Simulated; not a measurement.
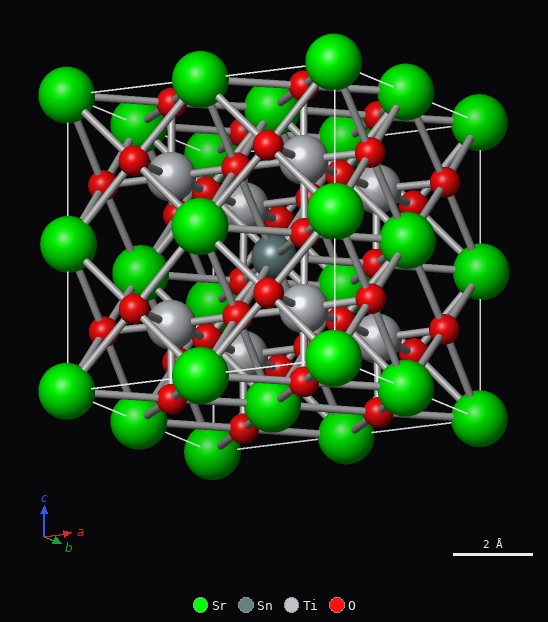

Figure 1. The structure as given in the input (ball-and-stick view of the cell of the calculation, seen at an oblique angle).

# Run report: Sr7SnTi8O23, geometry relaxation (part 1 of 2)

- system: Sr7SnTi8O23 (defect cell, 39 atoms in the cell)
- method: DFT, PBEsol, PAW, plane waves

Input:
```yaml
crystal:
  lattice:
    - [7.782821, 0.000000, 0.000000]
    - [0.000000, 7.782821, 0.000000]
    - [0.000000, 0.000000, 7.782821]
  atoms:
    - { symbol: Sr, position: [0.995933, 0.000677, 0.001884] }
    - { symbol: Sr, position: [0.000826, 0.004239, 0.498185] }
    - { symbol: Sr, position: [0.996860, 0.493648, 0.001439] }
    - { symbol: Sr, position: [0.000325, 0.499703, 0.500922] }
    - { symbol: Sr, position: [0.499441, 0.996102, 0.998245] }
    - { symbol: Sr, position: [0.496611, 0.997604, 0.502218] }
    - { symbol: Sr, position: [0.495479, 0.497546, 0.003791] }
    - { symbol: Sn, position: [0.500172, 0.500031, 0.502111] }
    - { symbol: Ti, position: [0.251889, 0.248697, 0.248830] }
    - { symbol: Ti, position: [0.248763, 0.254448, 0.750199] }
    - { symbol: Ti, position: [0.247024, 0.752122, 0.248150] }
    - { symbol: Ti, position: [0.249464, 0.753891, 0.749697] }
    - { symbol: Ti, position: [0.749983, 0.246969, 0.247319] }
    - { symbol: Ti, position: [0.747854, 0.249782, 0.750826] }
    - { symbol: Ti, position: [0.751158, 0.746642, 0.248821] }
    - { symbol: Ti, position: [0.750057, 0.746390, 0.752666] }
    - { symbol: O, position: [0.253396, 0.248863, 0.997735] }
    - { symbol: O, position: [0.249607, 0.750522, 0.000715] }
    - { symbol: O, position: [0.247304, 0.749290, 0.497398] }
    - { symbol: O, position: [0.749051, 0.248191, 0.000165] }
    - { symbol: O, position: [0.751084, 0.249580, 0.501734] }
    - { symbol: O, position: [0.751155, 0.756402, 0.000822] }
    - { symbol: O, position: [0.746945, 0.749576, 0.500810] }
    - { symbol: O, position: [0.001362, 0.246517, 0.252522] }
    - { symbol: O, position: [0.995859, 0.251556, 0.747920] }
    - { symbol: O, position: [0.001530, 0.750250, 0.251871] }
    - { symbol: O, position: [0.003299, 0.751770, 0.748393] }
    - { symbol: O, position: [0.501064, 0.249138, 0.250824] }
    - { symbol: O, position: [0.497062, 0.248457, 0.751531] }
    - { symbol: O, position: [0.494816, 0.746087, 0.247022] }
    - { symbol: O, position: [0.501605, 0.749707, 0.749248] }
    - { symbol: O, position: [0.248144, 0.000682, 0.251685] }
    - { symbol: O, position: [0.249257, 0.998327, 0.752086] }
    - { symbol: O, position: [0.249594, 0.501675, 0.254039] }
    - { symbol: O, position: [0.248805, 0.500452, 0.749351] }
    - { symbol: O, position: [0.751369, 0.002207, 0.250254] }
    - { symbol: O, position: [0.749565, 0.003066, 0.749199] }
    - { symbol: O, position: [0.752864, 0.497591, 0.255200] }
    - { symbol: O, position: [0.750670, 0.499008, 0.749865] }
  symmetry: { detect: false }
kpoints:
  mp_grid: { grid: [1, 1, 1], shift: [0.25, 0.25, 0.25] }
hamiltonian:
  xc: pbesol
scf:
  occupations: { method: fermi_dirac, width: 0.01 }
relax:
  f_tol: 0.03
  max_steps: 80
  escape_saddle: false
  adjacent_minimum: "off"
output:
  forces: true
  eigenvalues: true
  populations: true
```

Command:
```bash
dft run in.yaml --threads 8 --pin off --max-ram 13300MiB --runs-dir r --events-out ev --progress --plain
```

Log:
```
Pseudopotentials: kind: paw
Functional definition: PBEsol
  exchange = pbesol_x
  correlation = pbesol_c
Crystal: 39 atoms, lattice volume = 471.423 Å³
Basis set: ecut = 420 eV, 9171 PW (Γ), exchange–correlation on 108×108×108 points (8 copies of the dense FFT grid, shifted against one another)
Bands: 198, of which v1, the nominal top of the filled ones, is band 159 counted from 1 (158 counted from 0)
Symmetry: 1 space group operations
k-points: 1
Non-local potential: Sr, projectors of the file, l = 0: 3, l = 1: 2, l = 2: 2
Non-local potential: Sn, projectors of the file, l = 0: 2, l = 1: 2, l = 2: 2, l = 3: 2
Non-local potential: Ti, projectors of the file, l = 0: 3, l = 1: 2, l = 2: 3, l = 3: 1
Non-local potential: O, projectors of the file, l = 0: 2, l = 1: 2, l = 2: 1
PAW form: soft (Blöchl's): semilocal exchange-correlation on the pseudo side does not see the compensation charge
PAW frozen core: Sr, regenerated for the run's functional, and the local potential with it (the file was generated under x = pbe(κ = 0.804, μ = 0.2195149727645171), c = pbe(β = 0.06672455060314922))
PAW frozen core: Sn, regenerated for the run's functional, and the local potential with it (the file was generated under x = pbe(κ = 0.804, μ = 0.2195149727645171), c = pbe(β = 0.06672455060314922))
PAW frozen core: Ti, regenerated for the run's functional, and the local potential with it (the file was generated under x = pbe(κ = 0.804, μ = 0.2195149727645171), c = pbe(β = 0.06672455060314922))
PAW frozen core: O, regenerated for the run's functional, and the local potential with it (the file was generated under x = pbe(κ = 0.804, μ = 0.2195149727645171), c = pbe(β = 0.06672455060314922))
PAW one-centre angular grid: Sr, 110 points (default); XC on 64 Gauss nodes
PAW one-centre angular grid: Sn, 590 points (default); XC on 64 Gauss nodes
PAW one-centre angular grid: Ti, 590 points (default); XC on 64 Gauss nodes
PAW one-centre angular grid: O, 110 points (default); XC on 64 Gauss nodes
Initial density: superposition of atomic densities (neutral atoms: chi_scale 0, normalization atom), corrected by the library's trained network
Initial wavefunctions: pseudopotential atomic-orbital guess
Functional: x = pbesol(κ = 0.804, μ = 0.12345679012345678), c = pbesol(β = 0.046)
SCF iter   1: F=—  HF=-63147.040076 eV  |F-HF|=—  |Δ(HF+E_count)|=         —  Δρ=1.83e-2  dr2=1.80e0  ethr=1.77e-3  ⟨swp⟩=7.0  Hψ=877  notcnv=0  defer=7
preconditioner: auto → Resta (q_TF=auto, 2.555 Å⁻¹)  ε∞=5.7  [insulator: Δε(μ)=0.659 eV  Ē_g=12.264 eV  σ=0.010 eV  W_gap=1.00  n_scr=146 (ndim 8)  ℏωp=26.5 eV  f_vac=0.000  D(μ)=0.00/eV (n_scr^D=0)  ε∞_Penn≈5.7]
SCF iter   2: F=—  HF=-63146.676767 eV  |F-HF|=—  |Δ(HF+E_count)|=   3.63e-1  Δρ=5.25e-3  dr2=2.57e-1  ethr=5.66e-4  ⟨swp⟩=2.0  Hψ=283  notcnv=0  defer=33
SCF iter   3: F=—  HF=-63146.626687 eV  |F-HF|=—  |Δ(HF+E_count)|=   5.01e-2  Δρ=1.88e-3  dr2=2.80e-2  ethr=8.10e-5  ⟨swp⟩=2.0  Hψ=240  notcnv=0  defer=33
SCF iter   4: F=—  HF=-63146.620435 eV  |F-HF|=—  |Δ(HF+E_count)|=   6.25e-3  Δρ=3.71e-4  dr2=8.58e-4  ethr=8.80e-6  ⟨swp⟩=3.0  Hψ=241  notcnv=0  defer=33
SCF iter   5: F=—  HF=-63146.619797 eV  |F-HF|=—  |Δ(HF+E_count)|=   6.38e-4  Δρ=1.27e-4  dr2=7.14e-5  ethr=2.70e-7  ⟨swp⟩=2.0  Hψ=236  notcnv=0  defer=33
SCF iter   6: F=-63146.619781 eV  HF=-63146.619784 eV  |F-HF|=3.08e-6  |Δ(HF+E_count)|=   1.27e-5  Δρ=3.30e-5  dr2=6.73e-6  ethr=7.08e-9  ⟨swp⟩=14.0  Hψ=1187  notcnv=0
SCF 1 converged in 6 iterations: F = -63146.619781 eV  dr2 = 6.73e-6
  greatest PAW one-centre occupation: 0.999 electrons in one spin orbital (limit 2), on the Ti atom at site 10 (counted from 0), in its partial waves of l = 0
relax step   1: F+E_penalty+E_count = -63146.61978128 eV  Δ(F+E_penalty+E_count) = +0.000e0 eV  max|allowed force component| = 1.013e0 eV/Å  Δτ_max = 0.0000 Å  (6 SCF iters, dr2 threshold 2.25e-5 eV, accepted)
Initial density: handed on by an earlier stage of this run
Initial wavefunctions: those handed on with the density
SCF iter   1: F=—  HF=-63147.699183 eV  |F-HF|=—  |Δ(HF+E_count)|=         —  Δρ=2.84e-2  dr2=1.39e1  ethr=3.10e-3  ⟨swp⟩=5.0  Hψ=387  notcnv=0  defer=32
preconditioner: auto → Resta (q_TF=auto, 2.555 Å⁻¹)  ε∞=5.6  [insulator: Δε(μ)=0.053 eV  Ē_g=12.387 eV  σ=0.010 eV  W_gap=0.87  n_scr=146 (ndim 8)  ℏωp=26.5 eV  f_vac=0.000  D(μ)=24.86/eV (n_scr^D=250)  ε∞_Penn≈5.6]
SCF iter   2: F=—  HF=-63147.030492 eV  |F-HF|=—  |Δ(HF+E_count)|=   6.69e-1  Δρ=9.06e-3  dr2=5.30e-1  ethr=3.10e-3  ⟨swp⟩=3.0  Hψ=239  notcnv=0  defer=31
SCF iter   3: F=—  HF=-63146.936115 eV  |F-HF|=—  |Δ(HF+E_count)|=   9.44e-2  Δρ=4.97e-3  dr2=1.75e-1  ethr=1.67e-4  ⟨swp⟩=3.0  Hψ=178  notcnv=0  defer=31
SCF iter   4: F=—  HF=-63146.891717 eV  |F-HF|=—  |Δ(HF+E_count)|=   4.44e-2  Δρ=9.24e-4  dr2=5.40e-3  ethr=5.49e-5  ⟨swp⟩=4.0  Hψ=343  notcnv=0  defer=31
SCF iter   5: F=—  HF=-63146.890369 eV  |F-HF|=—  |Δ(HF+E_count)|=   1.35e-3  Δρ=3.31e-4  dr2=5.52e-4  ethr=1.70e-6  ⟨swp⟩=2.0  Hψ=345  notcnv=0  defer=31
SCF iter   6: F=—  HF=-63146.890291 eV  |F-HF|=—  |Δ(HF+E_count)|=   7.79e-5  Δρ=1.01e-4  dr2=8.38e-5  ethr=1.74e-7  ⟨swp⟩=2.0  Hψ=247  notcnv=0  defer=31
SCF iter   7: F=-63146.890272 eV  HF=-63146.890292 eV  |F-HF|=2.00e-5  |Δ(HF+E_count)|=   1.25e-6  Δρ=5.22e-5  dr2=2.43e-5  ethr=2.02e-8  ⟨swp⟩=13.0  Hψ=966  notcnv=0
SCF 2 converged in 7 iterations: F = -63146.890272 eV  dr2 = 2.43e-5
  greatest PAW one-centre occupation: 0.999 electrons in one spin orbital (limit 2), on the Ti atom at site 15 (counted from 0), in its partial waves of l = 0
relax step   2: F+E_penalty+E_count = -63146.89027245 eV  Δ(F+E_penalty+E_count) = -2.705e-1 eV  max|allowed force component| = 7.007e-1 eV/Å  Δτ_max = 0.1950 Å  (7 SCF iters, dr2 threshold 6.42e-5 eV, accepted)
iter 1 solved again at ethr=7.50e-5 eV; its pass at ethr=3.10e-3 eV (dr2=2.39e-1 eV) is discarded
SCF iter   1: F=—  HF=-63147.162245 eV  |F-HF|=—  |Δ(HF+E_count)|=         —  Δρ=4.96e-3  dr2=2.44e-1  ethr=7.50e-5  ⟨swp⟩=3.0  Hψ=673  notcnv=0  defer=33
preconditioner: auto → Resta (q_TF=auto, 2.555 Å⁻¹)  ε∞=5.6  [insulator: Δε(μ)=0.583 eV  Ē_g=12.349 eV  σ=0.010 eV  W_gap=1.00  n_scr=146 (ndim 8)  ℏωp=26.5 eV  f_vac=0.000  D(μ)=0.00/eV (n_scr^D=0)  ε∞_Penn≈5.6]
SCF iter   2: F=—  HF=-63147.121952 eV  |F-HF|=—  |Δ(HF+E_count)|=   4.03e-2  Δρ=2.26e-3  dr2=5.49e-2  ethr=7.50e-5  ⟨swp⟩=2.0  Hψ=242  notcnv=0  defer=33
relax step   3: F+E_penalty+E_count = -63147.11009642 eV  Δ(F+E_penalty+E_count) = -2.198e-1 eV  max|allowed force component| = 6.120e-1 eV/Å  Δτ_max = 0.1954 Å  (6 SCF iters, dr2 threshold 3.07e-5 eV, accepted)
preconditioner: auto → Resta (q_TF=auto, 2.555 Å⁻¹)  ε∞=5.6  [insulator: Δε(μ)=0.654 eV  Ē_g=12.336 eV  σ=0.010 eV  W_gap=1.00  n_scr=146 (ndim 8)  ℏωp=26.5 eV  f_vac=0.000  D(μ)=0.00/eV (n_scr^D=0)  ε∞_Penn≈5.6]
relax step   4: F+E_penalty+E_count = -63147.23830725 eV  Δ(F+E_penalty+E_count) = -1.282e-1 eV  max|allowed force component| = 4.739e-1 eV/Å  Δτ_max = 0.1952 Å  (6 SCF iters, dr2 threshold 1.00e-4 eV, accepted)
preconditioner: auto → Resta (q_TF=auto, 2.555 Å⁻¹)  ε∞=5.6  [insulator: Δε(μ)=0.509 eV  Ē_g=12.321 eV  σ=0.010 eV  W_gap=1.00  n_scr=146 (ndim 8)  ℏωp=26.5 eV  f_vac=0.000  D(μ)=0.00/eV (n_scr^D=0)  ε∞_Penn≈5.6]
relax step   5: F+E_penalty+E_count = -63147.44014096 eV  Δ(F+E_penalty+E_count) = -2.018e-1 eV  max|allowed force component| = 3.779e-1 eV/Å  Δτ_max = 0.1657 Å  (6 SCF iters, dr2 threshold 1.00e-4 eV, accepted)
preconditioner: auto → Resta (q_TF=auto, 2.555 Å⁻¹)  ε∞=5.7  [insulator: Δε(μ)=0.585 eV  Ē_g=12.285 eV  σ=0.010 eV  W_gap=1.00  n_scr=146 (ndim 8)  ℏωp=26.5 eV  f_vac=0.000  D(μ)=0.00/eV (n_scr^D=0)  ε∞_Penn≈5.7]
relax step   6: F+E_penalty+E_count = -63147.52050148 eV  Δ(F+E_penalty+E_count) = -8.036e-2 eV  max|allowed force component| = 3.028e-1 eV/Å  Δτ_max = 0.1661 Å  (6 SCF iters, dr2 threshold 8.57e-5 eV, accepted)
preconditioner: auto → Resta (q_TF=auto, 2.555 Å⁻¹)  ε∞=5.6  [insulator: Δε(μ)=0.608 eV  Ē_g=12.298 eV  σ=0.010 eV  W_gap=1.00  n_scr=146 (ndim 8)  ℏωp=26.5 eV  f_vac=0.000  D(μ)=0.00/eV (n_scr^D=0)  ε∞_Penn≈5.6]
relax step   7: F+E_penalty+E_count = -63147.56466268 eV  Δ(F+E_penalty+E_count) = -4.416e-2 eV  max|allowed force component| = 1.498e-1 eV/Å  Δτ_max = 0.0969 Å  (6 SCF iters, dr2 threshold 5.83e-5 eV, accepted)
preconditioner: auto → Resta (q_TF=auto, 2.555 Å⁻¹)  ε∞=5.6  [insulator: Δε(μ)=0.693 eV  Ē_g=12.335 eV  σ=0.010 eV  W_gap=1.00  n_scr=146 (ndim 8)  ℏωp=26.5 eV  f_vac=0.000  D(μ)=0.00/eV (n_scr^D=0)  ε∞_Penn≈5.6]
relax step   8: F+E_penalty+E_count = -63147.58615655 eV  Δ(F+E_penalty+E_count) = -2.149e-2 eV  max|allowed force component| = 1.392e-1 eV/Å  Δτ_max = 0.0563 Å  (6 SCF iters, dr2 threshold 5.49e-6 eV, accepted)
preconditioner: auto → Resta (q_TF=auto, 2.555 Å⁻¹)  ε∞=5.6  [insulator: Δε(μ)=0.673 eV  Ē_g=12.338 eV  σ=0.010 eV  W_gap=1.00  n_scr=146 (ndim 8)  ℏωp=26.5 eV  f_vac=0.000  D(μ)=0.00/eV (n_scr^D=0)  ε∞_Penn≈5.6]
relax step   9: F+E_penalty+E_count = -63147.59394326 eV  Δ(F+E_penalty+E_count) = -7.787e-3 eV  max|allowed force component| = 1.269e-1 eV/Å  Δτ_max = 0.0286 Å  (6 SCF iters, dr2 threshold 4.74e-6 eV, accepted)
preconditioner: auto → Resta (q_TF=auto, 2.555 Å⁻¹)  ε∞=5.6  [insulator: Δε(μ)=0.645 eV  Ē_g=12.327 eV  σ=0.010 eV  W_gap=1.00  n_scr=146 (ndim 8)  ℏωp=26.5 eV  f_vac=0.000  D(μ)=0.00/eV (n_scr^D=0)  ε∞_Penn≈5.6]
relax step  10: F+E_penalty+E_count = -63147.57170118 eV  Δ(F+E_penalty+E_count) = +2.224e-2 eV  max|allowed force component| = 2.563e-1 eV/Å  Δτ_max = 0.0837 Å  (6 SCF iters, dr2 threshold 1.34e-5 eV, rejected (line search))
preconditioner: auto → Resta (q_TF=auto, 2.555 Å⁻¹)  ε∞=5.6  [insulator: Δε(μ)=0.669 eV  Ē_g=12.330 eV  σ=0.010 eV  W_gap=1.00  n_scr=146 (ndim 8)  ℏωp=26.5 eV  f_vac=0.000  D(μ)=0.00/eV (n_scr^D=0)  ε∞_Penn≈5.6]
relax step  11: F+E_penalty+E_count = -63147.59664452 eV  Δ(F+E_penalty+E_count) = -2.701e-3 eV  max|allowed force component| = 7.612e-2 eV/Å  Δτ_max = 0.0148 Å  (7 SCF iters, accepted)
preconditioner: auto → Resta (q_TF=auto, 2.555 Å⁻¹)  ε∞=5.6  [insulator: Δε(μ)=0.667 eV  Ē_g=12.327 eV  σ=0.010 eV  W_gap=1.00  n_scr=146 (ndim 8)  ℏωp=26.5 eV  f_vac=0.000  D(μ)=0.00/eV (n_scr^D=0)  ε∞_Penn≈5.6]
relax step  12: F+E_penalty+E_count = -63147.59994629 eV  Δ(F+E_penalty+E_count) = -3.302e-3 eV  max|allowed force component| = 4.708e-2 eV/Å  Δτ_max = 0.0350 Å  (6 SCF iters, dr2 threshold 2.08e-6 eV, accepted)
preconditioner: auto → Resta (q_TF=auto, 2.555 Å⁻¹)  ε∞=5.6  [insulator: Δε(μ)=0.662 eV  Ē_g=12.331 eV  σ=0.010 eV  W_gap=1.00  n_scr=146 (ndim 8)  ℏωp=26.5 eV  f_vac=0.000  D(μ)=0.00/eV (n_scr^D=0)  ε∞_Penn≈5.6]
relax step  13: F+E_penalty+E_count = -63147.60177036 eV  Δ(F+E_penalty+E_count) = -1.824e-3 eV  max|allowed force component| = 6.514e-2 eV/Å  Δτ_max = 0.0551 Å  (7 SCF iters, accepted)
preconditioner: auto → Resta (q_TF=auto, 2.555 Å⁻¹)  ε∞=5.6  [insulator: Δε(μ)=0.645 eV  Ē_g=12.331 eV  σ=0.010 eV  W_gap=1.00  n_scr=146 (ndim 8)  ℏωp=26.5 eV  f_vac=0.000  D(μ)=0.00/eV (n_scr^D=0)  ε∞_Penn≈5.6]
relax step  14: F+E_penalty+E_count = -63147.60316301 eV  Δ(F+E_penalty+E_count) = -1.393e-3 eV  max|allowed force component| = 4.671e-2 eV/Å  Δτ_max = 0.0139 Å  (6 SCF iters, dr2 threshold 1.62e-6 eV, accepted)
preconditioner: auto → Resta (q_TF=auto, 2.555 Å⁻¹)  ε∞=5.6  [insulator: Δε(μ)=0.654 eV  Ē_g=12.332 eV  σ=0.010 eV  W_gap=1.00  n_scr=146 (ndim 8)  ℏωp=26.5 eV  f_vac=0.000  D(μ)=0.00/eV (n_scr^D=0)  ε∞_Penn≈5.6]
SCF iter   5: F=-63147.604424 eV  HF=-63147.604424 eV  |F-HF|=1.72e-8  |Δ(HF+E_count)|=   1.70e-8  Δρ=2.71e-6  dr2=4.06e-8  ethr=1.51e-10  ⟨swp⟩=2.0  Hψ=280  notcnv=0  defer=33
SCF iter   6: F=-63147.604424 eV  HF=-63147.604424 eV  |F-HF|=1.82e-9  |Δ(HF+E_count)|=   1.63e-9  Δρ=1.01e-6  dr2=4.02e-9  ethr=1.28e-11  ⟨swp⟩=7.0  Hψ=706  notcnv=0
SCF 15 converged in 6 iterations: F = -63147.604424 eV  dr2 = 4.02e-9
  greatest PAW one-centre occupation: 0.999 electrons in one spin orbital (limit 2), on the Ti atom at site 14 (counted from 0), in its partial waves of l = 0
relax step  15: F+E_penalty+E_count = -63147.60442396 eV  Δ(F+E_penalty+E_count) = -1.261e-3 eV  max|allowed force component| = 4.182e-2 eV/Å  Δτ_max = 0.0048 Å  (6 SCF iters, dr2 threshold 1.12e-6 eV, accepted)
```

Run time: the PBEsol relaxation behind this (39 atoms in its input) needed 48 s (wall time) on 8 threads of Arm Neoverse V2. The host was shared, and the program was a development build.
